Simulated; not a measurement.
Run report: LaB$_{6}$, single-point calculation

LaB$_{6}$ (7 atoms in the cell), computed with DFT, PBE, plane waves, PAW, no spin polarisation.

The structure was built on a prototype by a generator; it need not be a known phase. Some settings of this run were made unusual or wrong on purpose. Figures and captions count atoms from 1; the log counts them from 0 in places.

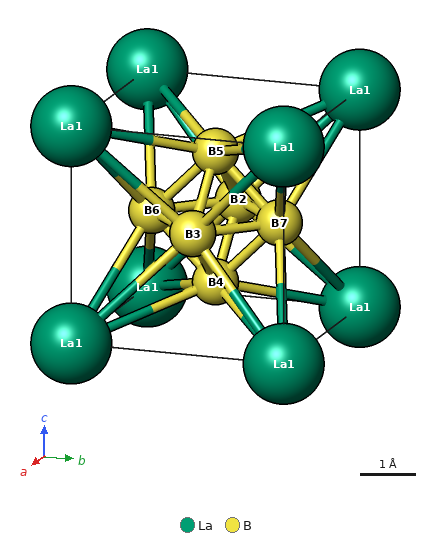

*The input geometry (ball-and-stick view of the cell of the calculation, seen slightly off an axis; atoms are numbered from 1 in the order of the input).*

Outcome:

```json
{"quantity": "outcome", "value": "converged"}
{"quantity": "space group (tolerance 0.01 Å)", "value": "Pm-3m (221)"}
{"quantity": "electrons treated", "value": "29"}
{"quantity": "free energy", "value": "−7110.6732 eV"}
{"quantity": "Fermi energy", "value": "14.990 eV"}
{"quantity": "pressure", "value": "58.50 GPa"}
{"quantity": "largest force (length of the vector)", "value": "1.930 eV/Å"}
{"quantity": "hardware", "value": "4 threads of Arm Neoverse V1, 24 GiB of memory available, shared host"}
{"quantity": "peak memory", "value": "0.26 GiB"}
```

The input was spoiled on purpose: a cutoff far too low (`basis.ecutwfc`). The plane-wave basis is far from complete, so energies, forces and above all the stress are wrong. The program still converged, but the numbers can't be taken as results for the intended system. The program warns: the cutoff is below the recommended one.

Input:
```yaml
crystal:
  lattice:
    - [4.1549734142, 0.0, 0.0]
    - [0.0, 4.1549734142, 0.0]
    - [0.0, 0.0, 4.1549734142]
  atoms:
    - { symbol: La, position: [0.0, 0.0, 0.0] }
    - { symbol: B, position: [0.1998455931, 0.5, 0.5] }
    - { symbol: B, position: [0.8001544069, 0.5, 0.5] }
    - { symbol: B, position: [0.5, 0.5, 0.1998455931] }
    - { symbol: B, position: [0.5, 0.5, 0.8001544069] }
    - { symbol: B, position: [0.5, 0.1998455931, 0.5] }
    - { symbol: B, position: [0.5, 0.8001544069, 0.5] }
basis:
  ecutwfc: "50 eV"
  ecutrho_ratio: 4
kpoints:
  mp_grid: { grid: [8, 8, 8] }
hamiltonian:
  xc: pbe
scf:
  occupations: { method: gaussian, width: 0.05 }
  max_iter: 60
output:
  forces: true
  stress: true
```

Launched with:
```bash
dft run input.yaml --threads 4 --pin off --max-ram 8192MiB --backend cpu --events-out ev --progress --plain --runs-dir out
```

Output:
```
Warning: basis.ecutwfc = 50 eV is below the records' recommended 420 eV, and the density's cutoff is lower with it unless basis.ecutrho_ratio is high enough to keep the records' density cutoff: compare with a run at a higher cutoff
Warning: basis.ecutrho_ratio = 4 (ecutrho = 200 eV) is below the records' recommended 1680 eV
Engine: dft, aarch64-unknown-linux-gnu
Pseudopotentials: kind: paw
Pseudopotential: La, paw, valence charge 11, recommended cutoff 420 eV (normal), La.paw
Pseudopotential: B, paw, valence charge 3, recommended cutoff 420 eV (normal), B.paw
Functional definition: PBE
  parameter kappa = 0.804
  parameter beta = 0.06672455060314922
  exchange = pbe_x(kappa = kappa, mu = beta*pi^2/3)
  correlation = pbe_c(beta = beta)
Crystal: 7 atoms, lattice volume = 71.731 Å³
Basis set: ecut = 50 eV, 57 PW (Γ), exchange–correlation on 20×20×20 points (8 copies of the dense FFT grid, shifted against one another)
Bands: 22, of which v1, the nominal top of the filled ones, is band 15 counted from 1 (14 counted from 0)
Symmetry: 48 space group operations
Space group: Pm-3m (ITA 221), of the structure as read, at distance tolerance 4.2e-5 Å
k-points: 35 of 512
Non-local potential: La, projectors of the file, l = 0: 3, l = 1: 2, l = 2: 2, l = 3: 3
Non-local potential: B, projectors of the file, l = 0: 2, l = 1: 2, l = 2: 1
PAW form: soft (Blöchl's): semilocal exchange-correlation on the pseudo side does not see the compensation charge
PAW one-centre angular grid: La, 590 points (default); XC on 64 Gauss nodes
PAW one-centre angular grid: B, 110 points (default); XC on 64 Gauss nodes
Initial density: superposition of atomic densities (neutral atoms: chi_scale 0, normalization atom), corrected by the library's trained network
Initial wavefunctions: pseudopotential atomic-orbital guess
Functional: x = pbe(κ = 0.804, μ = 0.2195149727645171), c = pbe(β = 0.06672455060314922)
SCF iter   1: F=—  HF=-7119.273907 eV  |F-HF|=—  |Δ(HF+E_count)|=         —  Δρ=1.40e-1  dr2=1.49e1  ethr=1.77e-3  ⟨swp⟩=1.0  Hψ=2014  notcnv=0
preconditioner: auto → Kerker (q_TF=auto, 2.346 Å⁻¹)  [metal: Δε(μ)=0.078 eV  Ē_g=13.117 eV  σ=0.050 eV  W_gap=0.50  n_scr=18 (ndim 8)  ℏωp=22.8 eV  f_vac=0.003  D(μ)=2.30/eV (n_scr^D=18)]
SCF iter   2: F=—  HF=-7115.111367 eV  |F-HF|=—  |Δ(HF+E_count)|=    4.16e0  Δρ=8.96e-2  dr2=6.58e0  ethr=1.77e-3  ⟨swp⟩=2.0  Hψ=1729  notcnv=0  defer=83
SCF iter   3: F=—  HF=-7111.324618 eV  |F-HF|=—  |Δ(HF+E_count)|=    3.79e0  Δρ=1.08e-2  dr2=1.71e-1  ethr=1.77e-3  ⟨swp⟩=2.4  Hψ=1386  notcnv=0  defer=83
SCF iter   4: F=—  HF=-7111.264008 eV  |F-HF|=—  |Δ(HF+E_count)|=   6.06e-2  Δρ=2.19e-3  dr2=5.36e-3  ethr=5.90e-4  ⟨swp⟩=2.2  Hψ=1654  notcnv=0  defer=86
SCF iter   5: F=—  HF=-7111.262864 eV  |F-HF|=—  |Δ(HF+E_count)|=   1.14e-3  Δρ=5.18e-4  dr2=2.22e-4  ethr=1.85e-5  ⟨swp⟩=2.6  Hψ=1064  notcnv=0  defer=52
automatic band count: iteration 5 solves 21 bands in place of 22: the levels show a gap, and the empty bands left out lie too high to hold charge; the band table lists the bands solved (type scf.n_extra_bands for more)
SCF iter   6: F=—  HF=-7111.262860 eV  |F-HF|=—  |Δ(HF+E_count)|=   4.38e-6  Δρ=7.31e-5  dr2=4.53e-6  ethr=7.65e-7  ⟨swp⟩=2.2  Hψ=933  notcnv=0  defer=52
SCF iter   7: F=—  HF=-7110.673246 eV  |F-HF|=—  |Δ(HF+E_count)|=   5.90e-1  Δρ=3.72e-4  dr2=2.36e-4  ethr=1.56e-8  ⟨swp⟩=3.8  Hψ=1644  notcnv=0  defer=52
SCF iter   8: F=—  HF=-7110.673238 eV  |F-HF|=—  |Δ(HF+E_count)|=   7.64e-6  Δρ=3.56e-4  dr2=2.16e-4  ethr=1.56e-8  ⟨swp⟩=1.0  Hψ=684  notcnv=0  defer=52
SCF iter   9: F=—  HF=-7110.673176 eV  |F-HF|=—  |Δ(HF+E_count)|=   6.19e-5  Δρ=1.41e-4  dr2=3.39e-5  ethr=1.56e-8  ⟨swp⟩=2.9  Hψ=1233  notcnv=0  defer=52
SCF iter  10: F=—  HF=-7110.673166 eV  |F-HF|=—  |Δ(HF+E_count)|=   1.05e-5  Δρ=3.69e-5  dr2=2.36e-6  ethr=1.56e-8  ⟨swp⟩=2.2  Hψ=1050  notcnv=0  defer=52
SCF iter  11: F=—  HF=-7110.673165 eV  |F-HF|=—  |Δ(HF+E_count)|=   6.91e-7  Δρ=1.30e-5  dr2=2.95e-7  ethr=8.15e-9  ⟨swp⟩=2.3  Hψ=919  notcnv=0  defer=52
SCF iter  12: F=-7110.673165 eV  HF=-7110.673165 eV  |F-HF|=5.38e-9  |Δ(HF+E_count)|=   9.80e-8  Δρ=2.05e-6  dr2=7.23e-9  ethr=3.45e-10  ⟨swp⟩=4.1  Hψ=2040  notcnv=0
SCF 1 converged in 12 iterations: F = -7110.673165 eV  dr2 = 7.23e-9
  greatest PAW one-centre occupation: 1.214 electrons in one spin orbital (limit 2), on the La atom at site 0 (counted from 0), in its partial waves of l = 0
```

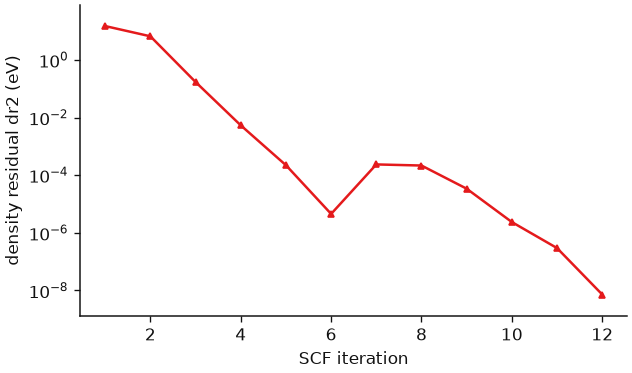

*Convergence of the self-consistent field: density residual dr2 against the SCF iteration.*

The residual comes down, with one marked jump up, by a factor of about 50, at step 7.

```
SCF converged after 12 iterations
Free energy (F): -7110.673165 eV
Harris-Foulkes:  -7110.673165 eV  (|F-HF|=5.38e-9)
Internal energy: -7110.670595 eV  (E = F + TS)
E sigma→0 (E₀):  -7110.671880 eV
Entropy (-TS):   -0.002570 eV (-0.367 meV/atom)
Fermi energy:    14.989892 eV
--- Per-component energies (eV) ---
  E_band       = 76.053335
  E_kinetic    = 432.837296
  E_local      = -221.566940  (includes V_loc(G=0)·N_el)
  E_nonlocal   = 164.886641
  E_hartree    = 67.976341
  E_xc         = -330.804574
  E_vxc        = -376.582544  (∫ρ·V_xc dr)
  E_paw        = -5869.168798  (= ΣΔE_a)
  E_vpaw       = -59.807604  (= ΣTr[D̂ρ^β])
  E_aug_tail   = 0.334498  (compensation charges beyond the density's cutoff)
  E_ewald      = -1355.165059
  E_smearing   = -0.002570  (= −TS)
  E_closure    = 0.000000  (closes the sum)
  Σ components = -7110.673165   (vs F -7110.673165, Δ=0.00e0)
--- Forces (eV/Å), atoms counted from 1 ---
  atom   1  La    -0.00000000     0.00000000    -0.00000000
  atom   2  B     -1.92998226     0.00000000     0.00000000
  atom   3  B      1.92998226    -0.00000000     0.00000000
  atom   4  B     -0.00000000     0.00000000    -1.92998226
  atom   5  B     -0.00000000     0.00000000     1.92998226
  atom   6  B     -0.00000000    -1.92998226     0.00000000
  atom   7  B      0.00000000     1.92998226     0.00000000
  max |Σ_I F_I| component: 6.66e-16 eV/Å
--- Stress (GPa, compression-positive) ---
       58.499540       0.000000       0.000000
        0.000000      58.499540       0.000000
        0.000000       0.000000      58.499540
  P = ⅓ Tr σ = 58.4995 GPa (584.995 kbar)
```

Timing: the run behind this (7 atoms in its input) needed 0.36 s of wall time on 4 threads of Arm Neoverse V1. The machine was shared, so the time is rough. The program was a development build.
